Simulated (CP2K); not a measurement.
**PM6 run of SnHClOF (SMILES [OH][Sn]([F])[Cl])**

What is the energy difference between two shapes of SnHClOF at PM6? 

The results are computed with CP2K 2026.2.

2 further runs of the same task are left out: 2 set aside as unsound or not needed.

### Step 1. The molecule

The species is SnHClOF (5 atoms), meant as a doublet with charge 0. As SMILES, `[OH][Sn]([F])[Cl]`. The shape comes from GFN2-xTB, which is rough for such elements, and wasn't checked as a minimum. This is one conformer, not always the lowest.

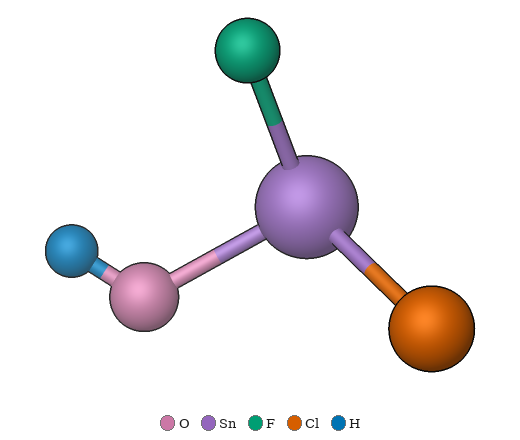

The structure, seen from a chosen angle (oxygen pink, tin purple, fluorine teal, chlorine orange, hydrogen blue).

### Step 2. Energy and gradient at PM6

File gas.inp:

```
&GLOBAL
  PROJECT gas
  RUN_TYPE ENERGY_FORCE
  PRINT_LEVEL MEDIUM
&END GLOBAL

&FORCE_EVAL
  METHOD Quickstep
  &DFT
    CHARGE 0
    MULTIPLICITY 2
    UKS T
    &QS
      METHOD PM6
      EPS_DEFAULT 1.0E-10
      &SE
        &COULOMB
          CUTOFF [angstrom] 50
          RC_RANGE [angstrom] 0
        &END COULOMB
        &EXCHANGE
          CUTOFF [angstrom] 50
          RC_RANGE [angstrom] 0
        &END EXCHANGE
      &END SE
    &END QS
    &POISSON
      PERIODIC NONE
      POISSON_SOLVER ANALYTIC
    &END POISSON
    &SCF
      SCF_GUESS ATOMIC
      EPS_SCF 1.0E-07
      MAX_SCF 50
      &OT ON
        MINIMIZER DIIS
        PRECONDITIONER FULL_ALL
      &END OT
      &OUTER_SCF
        EPS_SCF 1.0E-07
        MAX_SCF 5
      &END OUTER_SCF
    &END SCF
    # extra output
    &PRINT
      &MOMENTS
        PERIODIC F
        REFERENCE COM
        MAX_MOMENT 1
      &END MOMENTS
      &MO_CUBES
        NLUMO 3
        NHOMO -1
        WRITE_CUBE F
      &END MO_CUBES
      &HIRSHFELD OFF
      &END HIRSHFELD
    &END PRINT
  &END DFT
  &SUBSYS
    # vacuum box
    &CELL
      ABC [angstrom] 15.1 15 15.1
      PERIODIC NONE
    &END CELL
    &COORD
      UNIT bohr
      O     -1.1429819     1.1160911    -2.2852836
      Sn     0.6008006    -1.5144265     0.0817496
      F      3.2906179     0.8320653     1.9461156
      Cl    -2.5398486    -3.0168911     3.0425913
      H     -0.2085880     2.5831422    -2.7851540
    &END COORD
    &TOPOLOGY
      &CENTER_COORDINATES
      &END CENTER_COORDINATES
    &END TOPOLOGY
  &END SUBSYS
  &PRINT
    &FORCES ON
    &END FORCES
  &END PRINT
&END FORCE_EVAL
```

Launch:

```bash
OMP_NUM_THREADS=1 cp2k.psmp gas.inp > gas.out
```

The program printed (excerpt; [...] marks lines left out):

```text
CP2K| version string:                                       CP2K version 2026.2
[...]
 GLOBAL| Method name                                                        CP2K
[...]
 GLOBAL| Run type                                                   ENERGY_FORCE
[...]
                             - Atoms:                                          5
[...]
                             - Spherical basis functions:                     22
[...]
 Number of electrons:                                                         13
[...]
     1 OT DIIS     0.15E+00    0.0     0.14439143       -37.9079277683 -3.79E+01
[...]
     9 OT DIIS     0.15E+00    0.0     0.00000004       -40.6290272325 -4.61E-12
  *** SCF run converged in     9 steps ***
  Core-core repulsion energy [eV]:                           1085.55803823917199
  Core Hamiltonian energy [eV]:                             -1873.14027110564120
  Two-electron integral energy [eV]:                         -635.97964574950277
  Electronic energy [eV]:                                   -2191.13009398039230
  Total energy [eV]:                                        -1105.57205574122054
  Atomic reference energy [eV]:                              1100.82978958434182
  Heat of formation [kcal/mol]:                              -109.35926420680862
[...]
 SE_DIPOLE| Moment [Debye]         -2.05678471       2.47898560       3.20429302
 SE_DIPOLE| Derivative [a.u.]       0.00000000       0.00000000       0.00000000
 *** WARNING in qs_scf_post_se.F:140 :: Printing of MO cube files not ***
 *** implemented for Semi-Empirical method.                           ***
 ENERGY| Total FORCE_EVAL ( QS ) energy [hartree]            -40.629027232470143
 FORCES| Atomic forces [hartree/bohr]
 FORCES|   Atom     x               y               z               |f|
 FORCES|      1  1.46572036E-02 -1.91784508E-02  1.35704252E-02   2.76912085E-02
 FORCES|      2  9.10006557E-04  4.90415184E-02  1.86799310E-02   5.24865551E-02
 FORCES|      3 -3.04032640E-02 -2.96591002E-02 -2.25703641E-02   4.80982538E-02
 FORCES|      4  1.52458886E-02  4.80480705E-03 -1.35025721E-02   2.09246922E-02
 FORCES|      5 -4.09834698E-04 -5.00877450E-03  3.82258003E-03   6.31410362E-03
 FORCES| Sum     1.38777878E-17 -1.11022302E-16  0.00000000E+00
 FORCES| Total atomic force                                       1.11886302E-16
[...]
```

Run time: 1.1 s. Hardware: 1 thread of Arm Neoverse V1, shared host.

### Step 3. The distorted shape at the same level

File molecule.inp:

```
&GLOBAL
 PROJECT_NAME molecule
 RUN_TYPE ENERGY_FORCE
 PRINT_LEVEL MEDIUM
&END GLOBAL

&FORCE_EVAL
 METHOD Quickstep
 &DFT
  CHARGE 0
  MULTIPLICITY 2
  LSD T
  &QS
   METHOD PM6
   EPS_DEFAULT 1.0E-10
   &SE
    &COULOMB
     CUTOFF [angstrom] 50
     RC_RANGE [angstrom] 0
    &END COULOMB
    &EXCHANGE
     CUTOFF [angstrom] 50
     RC_RANGE [angstrom] 0
    &END EXCHANGE
   &END SE
  &END QS
  &POISSON
   PERIODIC NONE
   POISSON_SOLVER ANALYTIC
  &END POISSON
  &SCF
   SCF_GUESS ATOMIC
   EPS_SCF 1.0E-07
   MAX_SCF 50
   &OT ON
    MINIMIZER DIIS
    PRECONDITIONER FULL_ALL
   &END OT
   &OUTER_SCF
    EPS_SCF 1.0E-07
    MAX_SCF 5
   &END OUTER_SCF
  &END SCF
  &PRINT
   &MOMENTS
    PERIODIC F
    REFERENCE COM
    MAX_MOMENT 1
   &END MOMENTS
   &MO_CUBES
    NLUMO 3
    NHOMO -1
    WRITE_CUBE F
   &END MO_CUBES
   &HIRSHFELD OFF
   &END HIRSHFELD
  &END PRINT
 &END DFT
 &SUBSYS
  &CELL
   ABC [angstrom] 15.1 14.9 15.1
   PERIODIC NONE
  &END CELL
  &COORD
   UNIT bohr
   O     -1.1865704     1.0850411    -2.2725261
   Sn     0.6486693    -1.4979935     0.0791720
   F      3.2572623     0.8943752     1.9189148
   Cl    -2.5253922    -2.9722765     2.9930465
   H     -0.2241234     2.5565198    -2.8067951
  &END COORD
  &TOPOLOGY
   &CENTER_COORDINATES
   &END CENTER_COORDINATES
  &END TOPOLOGY
 &END SUBSYS
 &PRINT
  &FORCES ON
  &END FORCES
 &END PRINT
&END FORCE_EVAL
```

Launch:

```bash
OMP_NUM_THREADS=1 cp2k.psmp -i molecule.inp -o molecule.out
```

The program printed (excerpt; [...] marks lines left out):

```text
CP2K| version string:                                       CP2K version 2026.2
[...]
 GLOBAL| Method name                                                        CP2K
[...]
 GLOBAL| Run type                                                   ENERGY_FORCE
[...]
                             - Atoms:                                          5
[...]
                             - Spherical basis functions:                     22
[...]
 Number of electrons:                                                         13
[...]
     1 OT DIIS     0.15E+00    0.0     0.14460117       -37.9170785007 -3.79E+01
[...]
     8 OT DIIS     0.15E+00    0.0     0.00000004       -40.6305457022 -4.24E-12
  *** SCF run converged in     8 steps ***
  Core-core repulsion energy [eV]:                           1090.33631360183131
  Core Hamiltonian energy [eV]:                             -1872.36212928955752
  Two-electron integral energy [eV]:                         -647.17511943433908
  Electronic energy [eV]:                                   -2195.94968900672711
  Total energy [eV]:                                        -1105.61337540489581
  Atomic reference energy [eV]:                              1100.82978958434182
  Heat of formation [kcal/mol]:                              -110.31211836288304
[...]
 SE_DIPOLE| Moment [Debye]         -2.29773319       2.46975266       3.14357951
 SE_DIPOLE| Derivative [a.u.]       0.00000000       0.00000000       0.00000000
 *** WARNING in qs_scf_post_se.F:140 :: Printing of MO cube files not ***
 *** implemented for Semi-Empirical method.                           ***
 ENERGY| Total FORCE_EVAL ( QS ) energy [hartree]            -40.630545702236326
 FORCES| Atomic forces [hartree/bohr]
 FORCES|   Atom     x               y               z               |f|
 FORCES|      1  1.92413354E-02 -1.42362864E-02  1.14520315E-02   2.65339380E-02
 FORCES|      2 -3.72960338E-03  4.64794519E-02  1.57053851E-02   4.92027287E-02
 FORCES|      3 -2.63205519E-02 -2.75089467E-02 -2.01373649E-02   4.30700252E-02
 FORCES|      4  1.46472781E-02  3.87789351E-03 -1.19523170E-02   1.92986708E-02
 FORCES|      5 -3.83845822E-03 -8.61211236E-03  4.93226524E-03   1.06409342E-02
 FORCES| Sum    -4.02455846E-16  6.66133815E-16  2.49800181E-16
 FORCES| Total atomic force                                       8.17376962E-16
[...]
```

Run time: 1.1 s. Hardware: 1 thread of Arm Neoverse V1, shared host.

### Step 4. What came out

At PM6:

| quantity | value |
| --- | --- |
| first shape: total energy | -40.62903 Eh |
| first shape: dipole moment | 4.54 D |
| first shape: heat of formation at this unrelaxed shape | -109.4 kcal/mol |
| first shape: largest force on an atom | 2.699 eV/Å |
| distorted shape: total energy | -40.63055 Eh |
| distorted shape: dipole moment | 4.61 D |
| distorted shape: heat of formation at this unrelaxed shape | -110.3 kcal/mol |
| distorted shape: largest force on an atom | 2.530 eV/Å |
| energy change with the atoms displaced | -0.041 eV |

In words: With the atoms displaced the energy falls by 0.04 eV (1.0 kcal/mol). The first shape isn't relaxed at this level, so the change isn't measured from a minimum. The largest force (first shape) is 2.70 eV/Å: the shape isn't a stationary point for this species at this level.
